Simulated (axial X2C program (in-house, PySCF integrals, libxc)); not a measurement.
Relativistic diatomic calculation, with input and output: PbH⁺

System: PbH⁺, single determinant with Ω = 1 (not the lowest found). The distance is the PBE0 minimum at charge 1.
Method: expectation values, HF and Kohn-Sham, two-component X2C with atomic mean-field Coulomb and Gaunt terms, Pb dyall-cv3z, H dyall-v3z (cores contracted) (axial X2C program (in-house, PySCF integrals, libxc)).

**Input**
```
{"zs": [82, 1], "q": 1, "bas": ["dyall-cv3z", "dyall-v3z"], "r0": 1.76, "levels": ["PBE0", "HF", "BP86", "B3LYP", "LDA"], "nst": 3}
```

The line is the task of a batch: nuclear charges, charge, bases, the levels to run, a first guess of the distance and further settings. This report covers the levels named above. The log is that of the reference distance.

The run was one of a batch that the task file lists, launched with:
```bash
python <driver script> task.json out
```

**Output**
```
two-component X2C + atomic mean field  PBE0
basis functions 179  fitting functions 954  grid points 5066
iter        total energy     max residual
   1     -20891.694142994     2.50e+01
   2     -20892.279845239     5.51e-01
   3     -20892.282697980     8.00e-02
   4     -20892.283785885     1.22e-01
   5     -20892.283950422     2.33e-02
   6     -20892.283959547     4.16e-03
   7     -20892.283960770     5.02e-03
   8     -20892.283961214     3.49e-04
   9     -20892.283961246     4.52e-04
  10     -20892.283961249     1.10e-04
  11     -20892.283961250     3.03e-05
  12     -20892.283961250     1.47e-06
converged
one-electron -28581.51151925  Coulomb 8080.58581952  exact exchange -97.29305416  xc functional -297.81906806  nuclear repulsion 23.94731308  atomic mean-field constant -20.19345238
```

**Expectation values by level of theory**

```
                                             quantity    PBE0      HF    BP86   B3LYP     LDA
effective field for an electron dipole moment (GV/cm)    −106    −132   −96.2    −101   −93.6
           field gradient at the first nucleus (a.u.)    4.26    4.05    4.20    4.23    3.90
          field gradient at the second nucleus (a.u.)  0.0767  0.0849  0.0757  0.0777  0.0742
                           A∥/gI, first nucleus (MHz)    7990    6980    8300    8040    8460
                          A∥/gI, second nucleus (MHz)     111     119     110     114     101
```

Each column comes from one determinant with 2 or more unpaired spinors, which can mix states, in a basis with contracted cores. The spread over the levels shows only part of the uncertainty.

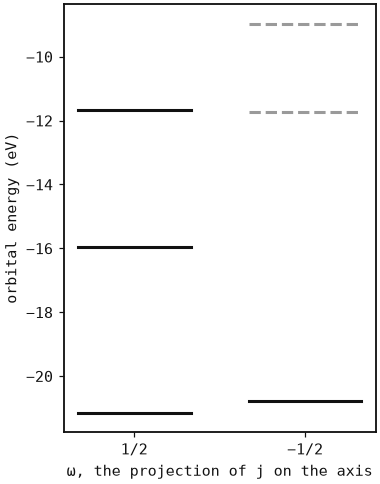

Orbital energies (PBE0) near the frontier at 1.81 Å, filled (solid) and empty (dashed). The highest filled spinor (1/2; 94 % Pb p, 3 % H p) lies at −11.68 eV, the lowest empty one (−1/2; 56 % Pb p, 32 % H s) at −11.72 eV.

**Key numbers**

- outcome: converged
- hardware: 1 thread of Intel Xeon (Granite Rapids), 192 GiB of memory available, shared host
- wall time: 2.8 s
- peak memory: 0.35 GiB
